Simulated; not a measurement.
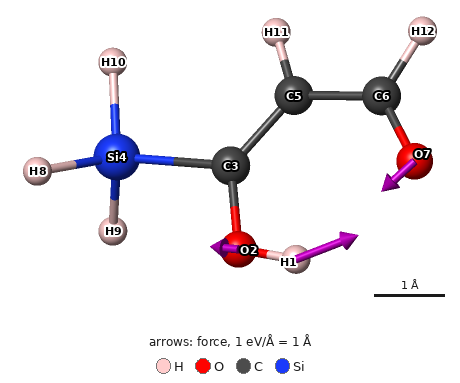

Starting geometry of C$_{3}$H$_{6}$O$_{2}$Si with the computed forces as purple arrows. A ball-and-stick model, seen at a tilt.

The run was meant to prepare an end point of a later path (reaction) calculation, from a guessed geometry; whether the relaxed structure still is that end point isn't judged here.

Method: UKS LDA/6-31G.

Input
```yaml
crystal:
  periodic: [false, false, false]
  atoms:
    - { symbol: H, position_ang: [0.247208, -1.419597, -1.631233] }
    - { symbol: O, position_ang: [0.270777, -1.521351, -0.651] }
    - { symbol: C, position_ang: [0.074596, -0.382553, 0.051395] }
    - { symbol: Si, position_ang: [0.138427, -0.738093, 1.922126] }
    - { symbol: C, position_ang: [-0.151377, 0.869018, -0.457528] }
    - { symbol: C, position_ang: [-0.22745, 1.232421, -1.84436] }
    - { symbol: O, position_ang: [-0.090805, 0.454862, -2.825757] }
    - { symbol: H, position_ang: [1.480502, -1.335097, 2.281631] }
    - { symbol: H, position_ang: [-0.943687, -1.730003, 2.283405] }
    - { symbol: H, position_ang: [-0.07843, 0.574666, 2.64076] }
    - { symbol: H, position_ang: [-0.295961, 1.680329, 0.2677] }
    - { symbol: H, position_ang: [-0.423999, 2.315398, -2.03714] }
magnetization:
  spin_polarized: true
basis:
  gaussian: { orbitals: "6-31G" }
hamiltonian:
  xc: lda
relax:
  f_tol: 0.03
  max_steps: 50
output:
  orbitals: {}
```

Run as
```bash
dft run input.yaml --threads 2 --pin off --max-ram 3072MiB --backend cpu --events-out ev --progress --plain --runs-dir out
```

### Is this structure relaxed? If not, where do the atoms go?

It isn't relaxed: the largest force vector, on H1, is 1.03 eV/Å. The final displacements follow the starting forces only in part (cosine between the two patterns 0.61). H1 moves most after the best rigid fit: 0.52 Å. By element the largest moves are H 0.52 Å, O 0.40 Å, C 0.13 Å, Si 0.05 Å. Near-neighbour distances that change, for instance: H1–O7 2.248 → 1.360 Å, H1–O2 0.986 → 1.127 Å, C6–O7 1.260 → 1.293 Å, C5–C6 1.436 → 1.409 Å. Among the angles between lasting bonds that change: H1–O2–C3 115.2° → 106.1°, C3–C5–C6 126.8° → 118.1°, O2–C3–C5 126.9° → 120.3°. The energy falls by 40.7 kJ/mol in 7 accepted moves (8 points after the start). The largest force component goes from 0.83 to 0.018 eV/Å. The line search rejected the trial step at point 3 of the run, counted from 0.

Timing: the LDA/6-31G relaxation behind this (12 atoms in its input) took 20 s of wall time on 2 threads of Arm Neoverse V1, with a peak memory of 0.17 GiB. The host was shared, so the time is rough. The program was a development build.
